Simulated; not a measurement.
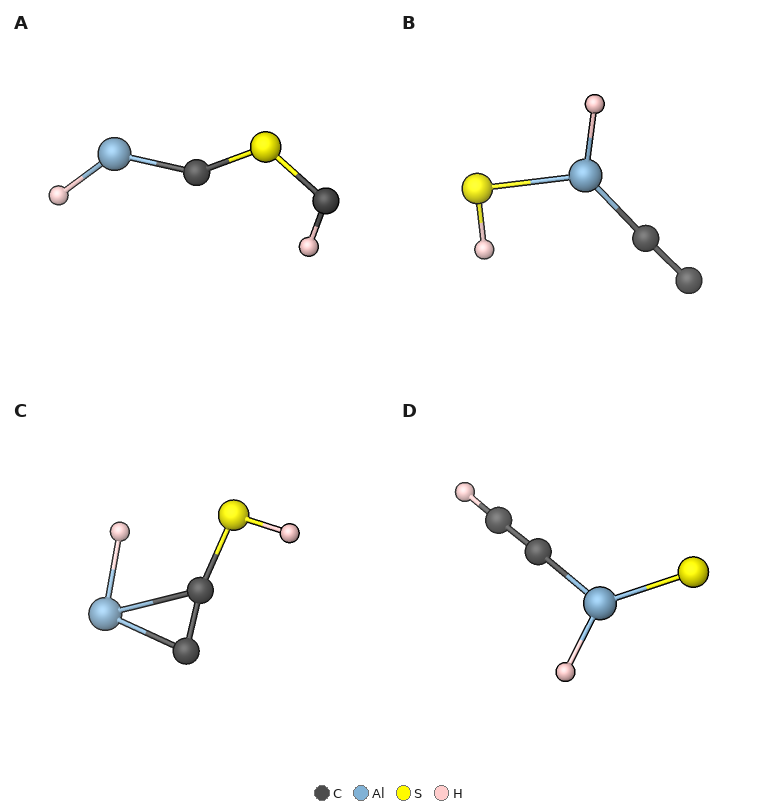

4 stationary structures of one formula. State: charge −1, singlet. Geometries: PBE-D4/def2-SVPD. Electronic energies: PBE-D4/def2-SVPD, without zero-point energy. No frequency run is at hand to confirm each as a minimum.

### Which is lowest in energy, and by how much?

D is lowest (Cs); B lies 137.3 kJ/mol above it (Cs), C lies 318.6 kJ/mol above it (Cs), A lies 509.2 kJ/mol above it (Cs).

Run times: 4 timed runs behind this (inputs of 6 atoms) took 9 to 30 s of wall time each, on 2 threads of Intel Xeon 6975P-C. The hosts were shared with other jobs. The program was a development build.
